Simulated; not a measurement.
# CH$_{4}$FGaN$_{2}$O: what the fields show

```xyz
10

N     0.0238   -1.4003    0.9696
C     0.0276   -0.4190   -0.0493
F    -0.4092   -1.0588   -1.1770
N    -0.7850    0.7240    0.2471
Ga    0.5597    1.8389   -0.2498
O     1.2628    0.1535   -0.3411
H     0.5993   -2.1828    0.6899
H     0.3989   -1.0129    1.8216
H    -1.7666    0.6078    0.4183
H     1.0486    3.2744   -0.4356
```

Theory: RKS BHLYP/def2-SVP.

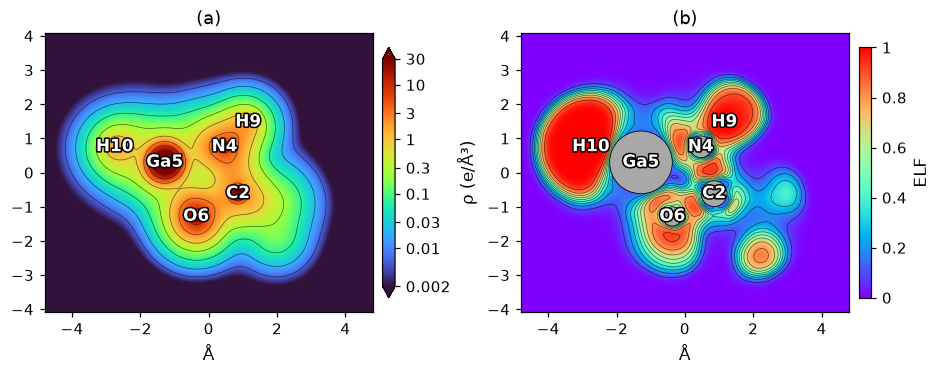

Figure 1. (a) total electron density; (b) ELF on the plane of atoms C2, O6 and Ga5. Grey discs cover the atomic cores in the ELF map.

Q: Interpret the plot.

A: The section cuts through C, N, Ga, O and H sites. C–O (1.39 Å): ρ is about 2.3 e/Å³ halfway, with its minimum of 2 e/Å³ about 0.5 Å from C; the ELF peaks at about 0.90 between the atoms (a polar covalent bond). C–N (1.43 Å): ρ is about 2.1 e/Å³ halfway; the ELF peaks at about 0.95 between the atoms; a covalent bond. Ga–N (1.82 Å): ρ is about 0.89 e/Å³ halfway; the ELF peaks at about 0.85 in the valence shell of N, 0.6 Å from its nucleus, and is about 0.30 at the midpoint. Ga–O (1.83 Å): ρ at the midpoint is about 0.83 e/Å³; the ELF peaks at about 0.85 in the valence shell of O, 0.6 Å from its nucleus, and is about 0.25 at the midpoint. C–Ga (2.33 Å): the density is about 0.41 e/Å³ at the midpoint; the ELF is about 0.10 at the midpoint. The ELF also peaks beside O6, away from the bonds: lone-pair regions.

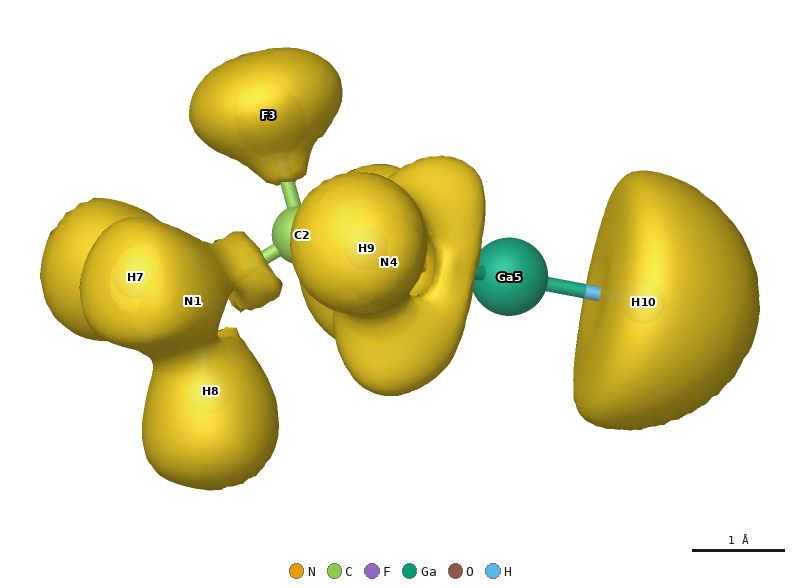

Figure 2. Isosurface of the ELF at 0.75 (yellow), seen from one side. Core shells and regions of very low density are left out.

Q: Identify the bonds, lone pairs and shells in this picture.

A: The surface consists of one region around a hydrogen nucleus, one region on F in which the atom's valence shell and bonds are merged, one region on O in which the atom's valence shell and bonds are merged and two joined regions spread over several atoms (H, N), in which their bonds and any lone pairs are merged.


C–F (1.37 Å): the ELF peaks at about 0.85 between the atoms (a shared but strongly polarised pair).

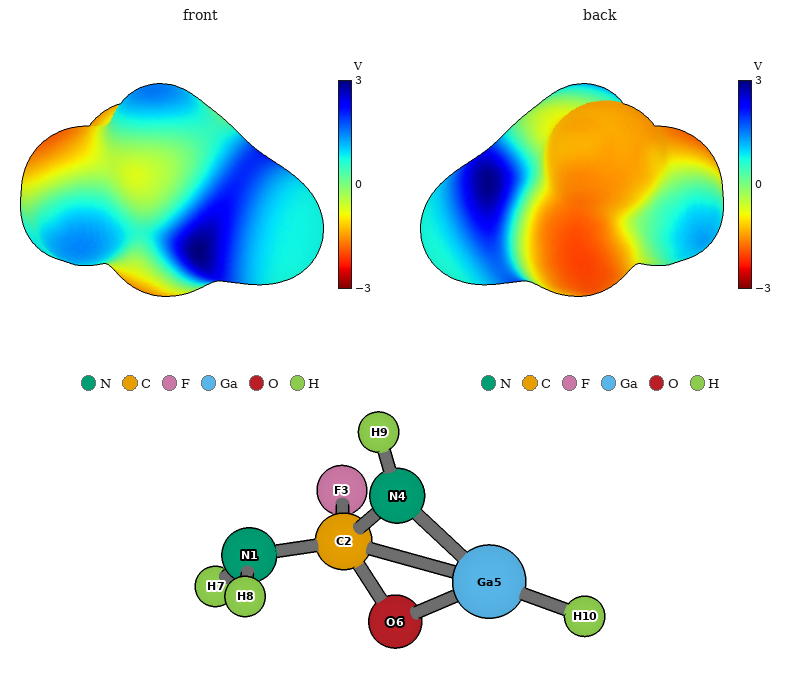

Figure 3. The molecular electrostatic potential painted on the density surface at 0.002 e/bohr³, seen from the front and from behind; red is negative and blue positive. The bare structure is drawn below in the same view.

Q: Describe the electrostatic potential map.

A: The most negative region (about −2.0 V, or −46 kcal/mol for a unit charge) lies over O6, the most positive (about +2.9 V, or +67 kcal/mol for a unit charge) over Ga5. O6 is a likely acceptor of a hydrogen bond.

The BHLYP/def2-SVP relaxation behind this (10 atoms in its input) needed 72 s of wall time on 2 threads of Arm Neoverse V2, with a peak memory of 0.32 GiB. The command was `dft run input.yaml --threads 2 --pin off --max-ram 3072MiB --backend cpu --events-out ev --progress --plain --runs-dir out`. The host was shared with other jobs. The program was a development build.
